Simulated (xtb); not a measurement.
**C2H4NO (SMILES [CH2]C(N)=O): levels of theory compared**

Wanted: a comparison of 3 runs (GFN2-xTB, GFN0-xTB, GFN1-xTB) of C2H4NO. 

The calculation is run with xtb 6.7.1 later snapshot.

4 further runs of the same task are left out: 2 that didn't finish, 2 set aside as unsound or not needed.

## 1. The structure to begin with

C2H4NO has 8 atoms, charge 0, and is taken as a doublet. As SMILES, `[CH2]C(N)=O`. The shape is that of a GFN2-xTB optimisation.

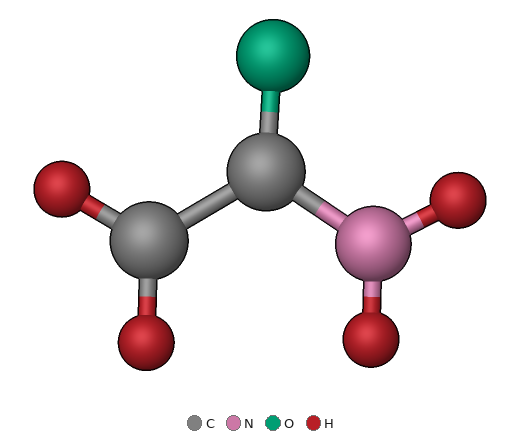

The structure, seen from a chosen angle (carbon grey, nitrogen pink, oxygen teal, hydrogen red).

## 2. Energy and forces at GFN2-xTB (run 1)

input.xyz

```xyz
8

C     -0.24080000     1.16478000    -0.20815000
C     -0.39888000    -0.25532000    -0.26216000
N      0.58904000    -0.98049000     0.35461000
O     -1.33109000    -0.81573000    -0.82793000
H      0.57515000     1.62747000     0.31534000
H     -0.97181000     1.78459000    -0.69148000
H      0.48421000    -1.97951000     0.39871000
H      1.29418000    -0.54579000     0.92106000
```

The run is started by

```console
$ xtb --json --chrg 0 -u 1 --gfn 2 --grad -- input.xyz | tee input.out
```

Standard output:

```text
* xtb version 6.7.1
[...]
          :  # basis functions                  20          :
[...]
          :  # electrons                        23          :
[...]
          :  Hamiltonian                  GFN2-xTB          :
[...]
          :  net charge                          0          :
          :  unpaired electrons                  1          :
[...]
   *** convergence criteria satisfied after 12 iterations ***
[...]
         ::                     SUMMARY                     ::
         :::::::::::::::::::::::::::::::::::::::::::::::::::::
         :: total energy             -13.227001235293 Eh    ::
         :: gradient norm              0.000844991349 Eh/a0 ::
         :: HOMO-LUMO gap              5.445604153741 eV    ::
         ::.................................................::
         :: SCC energy               -13.382723950906 Eh    ::
         :: -> isotropic ES            0.041548491436 Eh    ::
         :: -> anisotropic ES          0.002729707983 Eh    ::
         :: -> anisotropic XC          0.004872029344 Eh    ::
         :: -> dispersion             -0.003091607364 Eh    ::
         :: repulsion energy           0.155722715613 Eh    ::
         :: add. restraining           0.000000000000 Eh    ::
         :: total charge               0.000000000000 e     ::
         :::::::::::::::::::::::::::::::::::::::::::::::::::::
[...]
        12        1.0000           -0.3759464             -10.2300 (HOMO)
        13                         -0.1758241              -4.7844 (LUMO)
[...]
          | TOTAL ENERGY              -13.227001235293 Eh   |
          | GRADIENT NORM               0.000844991349 Eh/α |
          | HOMO-LUMO GAP               5.445604153741 eV   |
           -------------------------------------------------
[...]
```

Standard error:

```text
normal termination of xtb
```

Wall time 0.035 s (1 thread of Arm Neoverse N1, shared host).

## 3. Energy and forces at GFN0-xTB (run 2)

.CHRG

```
0
```

.UHF

```
1
```

mol.xyz

```xyz
8
C2H4NO
C     -0.240800     1.164780    -0.208150
C     -0.398880    -0.255320    -0.262160
N      0.589040    -0.980490     0.354610
O     -1.331090    -0.815730    -0.827930
H      0.575150     1.627470     0.315340
H     -0.971810     1.784590    -0.691480
H      0.484210    -1.979510     0.398710
H      1.294180    -0.545790     0.921060
```

The run is started by

```console
$ xtb mol.xyz --grad --gfn 0 --parallel 1 > xtb.out
```

Standard output:

```text
* xtb version 6.7.1
[...]
          :  # basis functions                  24          :
[...]
          :  # electrons                        23          :
[...]
 Zeroth order Hamiltonian       ...        0 min,  0.000 sec ( 20.294%)
[...]
         ::                     SUMMARY                     ::
         :::::::::::::::::::::::::::::::::::::::::::::::::::::
         :: total energy             -12.600593748259 Eh    ::
         :: gradient norm              0.024144791531 Eh/a0 ::
         :: HOMO-LUMO gap              4.845249597010 eV    ::
         ::.................................................::
         :: H0 energy                -12.619030069983 Eh    ::
         :: repulsion energy           0.158666543087 Eh    ::
         :: electrostat energy        -0.113524536572 Eh    ::
         :: -> Gsolv                   0.000000000000 Eh    ::
         ::    -> Gsasa                0.000000000000 Eh    ::
         ::    -> Gshift               0.000000000000 Eh    ::
         :: dispersion energy         -0.001456258611 Eh    ::
         :: short-range corr.         -0.025249426180 Eh    ::
         :: add. restraining           0.000000000000 Eh    ::
         :: total charge               0.000000000000 e     ::
         :::::::::::::::::::::::::::::::::::::::::::::::::::::
[...]
        12        1.0000           -0.3836118             -10.4386 (HOMO)
        13                         -0.2055522              -5.5934 (LUMO)
[...]
          | TOTAL ENERGY              -12.600593748259 Eh   |
          | GRADIENT NORM               0.024144791531 Eh/α |
          | HOMO-LUMO GAP               4.845249597010 eV   |
           -------------------------------------------------
[...]
```

Standard error:

```text
normal termination of xtb
```

It took 0.03 s on 1 thread of Arm Neoverse N1, shared host.

## 4. Energy and forces at GFN1-xTB (run 3)

struc.tmol

```
$coord
     -0.455046050810      2.201115195442     -0.393346492841  c
     -0.753773956591     -0.482484874139     -0.495410600832  c
      1.113124276450     -1.852857567934      0.670115781054  n
     -2.515395547228     -1.541506291641     -1.564560950361  o
      1.086875980579      3.075472576045      0.595906236139  h
     -1.836454745173      3.372386344746     -1.306707820656  h
      0.915024286805     -3.740731760958      0.753452703150  h
      2.445645755968     -1.031393621559      1.740551144348  h
$end
```

The run is started by

```console
$ xtb struc.tmol -u 1 --json --grad --gfn 1 --parallel 1 > run.log 2> xtb.err
```

Standard output:

```text
* xtb version 6.7.1
[...]
          :  # basis functions                  24          :
[...]
          :  # electrons                        23          :
[...]
          :  Hamiltonian                  GFN1-xTB          :
[...]
          :  net charge                          0          :
          :  unpaired electrons                  1          :
[...]
   *** convergence criteria satisfied after 11 iterations ***
[...]
         ::                     SUMMARY                     ::
         :::::::::::::::::::::::::::::::::::::::::::::::::::::
         :: total energy             -14.220605793208 Eh    ::
         :: gradient norm              0.011525932309 Eh/a0 ::
         :: HOMO-LUMO gap              5.486107125342 eV    ::
         ::.................................................::
         :: SCC energy               -14.373267166040 Eh    ::
         :: -> electrostatic           0.074643216395 Eh    ::
         :: repulsion energy           0.154552256083 Eh    ::
         :: dispersion energy         -0.001890883251 Eh    ::
         :: halogen bond corr.         0.000000000000 Eh    ::
         :: add. restraining           0.000000000000 Eh    ::
         :: total charge               0.000000000000 e     ::
         :::::::::::::::::::::::::::::::::::::::::::::::::::::
[...]
        12        1.0000           -0.4064015             -11.0587 (HOMO)
        13                         -0.2047908              -5.5726 (LUMO)
[...]
          | TOTAL ENERGY              -14.220605793208 Eh   |
          | GRADIENT NORM               0.011525932309 Eh/α |
          | HOMO-LUMO GAP               5.486107125342 eV   |
           -------------------------------------------------
[...]
```

Standard error:

```text
normal termination of xtb
```

It took 0.033 s on 1 thread of Arm Neoverse N1, shared host.

## 5. All runs side by side

```csv
run,level,energy (Eh),dipole moment (D),HOMO energy (eV),LUMO energy (eV),wall time
1,GFN2-xTB,-13.227001,4.39,-10.23,-4.78,0.035 s
2,GFN0-xTB,-12.600594,4.85,-10.44,-5.59,0.03 s
3,GFN1-xTB,-14.220606,5.30,-11.06,-5.57,0.033 s
```

## 6. Summary of results

```
                          quantity         value
               run 3: total energy  -14.22061 Eh
              run 3: dipole moment        5.30 D
run 3: HOMO energy (partly filled)     -11.06 eV
                run 3: LUMO energy      -5.57 eV
          run 3: dispersion energy  -4.96 kJ/mol
   run 3: largest force on an atom    0.399 eV/Å
```

What this shows: The dipole moment (its size) runs from 4.39 D (GFN2-xTB) to 5.30 D (GFN1-xTB). Force-field and semi-empirical energies have zeros of their own, so their totals don't compare. All runs together took 0.098 s, the longest 0.035 s.
